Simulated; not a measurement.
# Transmission past a defect: armchair GaN nanoribbon (N = 3, H edges), divacancy of Ga and N, part 2 of 4

What does the defect do to the conductance?

DFT PBE, plane waves, PAW; relaxation of a wire's period (the session's first sound run).

So far. Step 2 (Relaxation of atoms and period): The cell's length comes to 5.595 Å with spin left out.

**3. The perfect wire**

This step: DFT PBE, plane waves, PAW; channels and complex bands of a perfect wire.

At the relaxed period the Bloch states of the perfect wire are found at each energy: those that move forward count the open channels, and those that decay describe how a disturbance dies away inside the wire itself. An energy step of 0.05 eV is too coarse for the program's thermal average, and saves time.

Contents of input.yaml:

```yaml
crystal:
  lattice:
    - [12.854, 0.0, 0.0]
    - [0.0, 7.0, 0.0]
    - [0.0, 0.0, 5.5946143094]
  atoms:
    - { symbol: Ga, position: [0.373812837, 0.5, 0.00112218] }
    - { symbol: Ga, position: [0.626212971, 0.5, 0.00112218] }
    - { symbol: "N", position: [0.380441043, 0.5, 0.32850313] }
    - { symbol: "N", position: [0.619584765, 0.5, 0.32850313] }
    - { symbol: H, position: [0.31150504, 0.5, 0.418122411] }
    - { symbol: H, position: [0.688520767, 0.5, 0.418122411] }
    - { symbol: Ga, position: [0.500012904, 0.5, 0.509731528] }
    - { symbol: "N", position: [0.500012904, 0.5, 0.840669229] }
    - { symbol: H, position: [0.268342206, 0.5, 0.864439287] }
    - { symbol: H, position: [0.731683601, 0.5, 0.864439287] }
kpoints:
  mp_grid: { grid: [1, 1, 15] }
scf:
  occupations: { method: fermi_dirac, width: 0.05 }
hamiltonian:
  xc: pbe
output:
  transmission:
    e_range: [-1.5, 1.5]
    de: 0.05
    kmesh: [1, 1]
    reduced_basis: true
    leads: [[0, 0]]
basis:
  ecutwfc: "340 eV"
```

Started as:

```bash
$ dft run input.yaml --threads 4 --pin off --max-ram 16384MiB --backend cpu --events-out ev --progress --plain --runs-dir out
```

Numbers of over 12 decimals in the logs are rounded to 6 here.

Output:

```text
Warning: basis.ecutwfc = 340 eV is below the records' recommended 420 eV, and the density's cutoff is lower with it unless basis.ecutrho_ratio is high enough to keep the records' density cutoff: compare with a run at a higher cutoff
[...]
Crystal: 10 atoms, lattice volume = 503.392 Å³
Basis set: ecut = 340 eV, 7187 PW (Γ)
Bands: 39, of which v1, the nominal top of the filled ones, is band 29 counted from 1 (28 counted from 0)
Symmetry: 4 space group operations
[...]
k-points: 8 of 15 (time reversal used)
[...]
SCF iter   1: F=—  HF=-12564.637227 eV  |F-HF|=—  |Δ(HF+E_count)|=         —  Δρ=2.60e-3  dr2=1.99e-2  ethr=1.77e-3  ⟨swp⟩=7.8  Hψ=1582  notcnv=0  defer=2
[...]
SCF iter   8: F=-12564.649744 eV  HF=-12564.649744 eV  |F-HF|=8.01e-9  |Δ(HF+E_count)|=   7.19e-8  Δρ=2.68e-6  dr2=4.35e-8  ethr=1.72e-10  ⟨swp⟩=11.5  Hψ=1215  notcnv=0
SCF 1 converged in 8 iterations: F = -12564.649744 eV  dr2 = 4.35e-8
[...]
transmission: 7 of 42 steps passed
transmission: 14 of 42 steps passed
[...]
transmission: 42 of 42 steps passed
SCF converged after 8 iterations
Free energy (F): -12564.649744 eV
[...]
Internal energy: -12564.649744 eV  (E = F + TS)
E sigma→0 (E₀):  -12564.649744 eV
Fermi energy:    -1.507984 eV
[...]
--- Band table (eV; the first three rows and the last of 8) ---
  k-point 0: bands = [... 25 lower, -4.5078, -4.4197, -3.6830, -3.3084, 0.3198, 1.2775, 1.3232, 1.3276, ... 6 higher]
  k-point 1: bands = [... 25 lower, -4.5193, -4.4343, -3.6799, -3.3363, 0.3270, 1.2637, 1.3399, 1.3407, ... 6 higher]
  k-point 2: bands = [... 25 lower, -4.5593, -4.4757, -3.6717, -3.4157, 0.3525, 1.2250, 1.3751, 1.3912, ... 6 higher]
  k-point 7: bands = [... 25 lower, -4.8470, -4.4486, -4.2397, -3.6113, 0.9718, 0.9935, 1.3925, 1.4253, ... 6 higher]
--- Transmission ---
  basis      : 643 plane waves across, 7 finite elements along
  points     : 1, standing for a mesh of 1 x 1
  energies   : 61 from -1.500000 to 1.500000 eV about the Fermi level, 0.050000 eV apart; the leads are filled to 0.000000 eV, and channels, transmission and decay are at 0.000000 eV
  crystal 0  : N3H4Ga3, at the sites [0, 0], period 5.5946 Å: whole cells are its period
    offset         : up to 0.0000 Å between an atom of the period and one for which it stands
    channels       : 0.000000e0 a spin
    conductance    : none, crystal 0 has no channel at the energies, or these end too early or step too widely for 300 K: set another output.transmission.e_range or a lower de, or, where they end at an eighth of basis.ecutwfc, a higher one
    slowest decay  : 0.4042 /Å at (0.0000, 0.0000)
```

Elapsed: 32 s, on 4 threads of Arm Neoverse V1, shared host; peak memory 0.95 GiB.

This step gave:

| Item | Value |
| --- | --- |
| channels at the energy nearest the Fermi level, one spin | 0 |
| slowest decay in the lead at the energy nearest the Fermi level | 0.4042 Å⁻¹ |
| band gap | 3.628 eV |

The open channels of the lead, one spin stays at 0 for energy from -1.5 to 1.5 eV.

The slowest values at each energy, most degenerate partners merged, listed up to 1.5 1/Å. Im kz of the slowest decaying states against energy, zero at the Fermi level:

```
energy (eV)  decay 1 (Å⁻¹)  decay 2 (Å⁻¹)  decay 3 (Å⁻¹)  decay 4 (Å⁻¹)
    -1.5000          0.242          0.398          0.403          0.541
    -1.2500          0.312          0.404          0.411          0.565
    -1.0000          0.361          0.408          0.417          0.585
    -0.7500          0.397          0.409          0.420          0.601
    -0.5000          0.409          0.421          0.426          0.615
    -0.2500          0.408          0.419          0.448          0.627
     0.0000          0.404          0.415          0.465          0.637
     0.2500          0.399          0.408          0.478          0.626
     0.5000          0.392          0.399          0.487          0.609
     0.7500          0.382          0.386          0.493          0.589
     1.0000          0.369          0.371          0.495          0.564
     1.2500          0.346          0.356          0.493          0.533
     1.5000          0.313          0.339          0.487          0.495
```

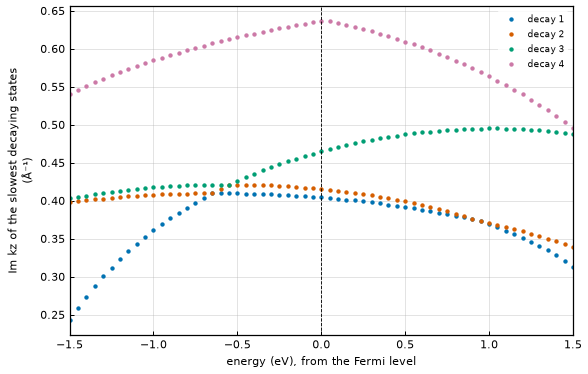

Im kz of the slowest decaying states, plotted against energy.

By hand: a barrier of this wire, of length L, would pass T ∝ exp(−2κL) at this energy; with κ = 0.404 Å⁻¹ one decade takes ln 10 / (2κ) = 2.85 Å.

At the computed energy nearest the Fermi level there are 0 channels a spin; the gap is 3.63 eV.

(Part 2 of 4 ends here.)

[Logs are printed without paths, hosts, clocks, repeated set-up lines and the standing remarks that a program may print on its own settings, such as how far it seeks lower states.]

[Hosts, paths, dates, database ids (printed as entryN), source tags and the programs' standing remarks are cut or masked in the printed files.]
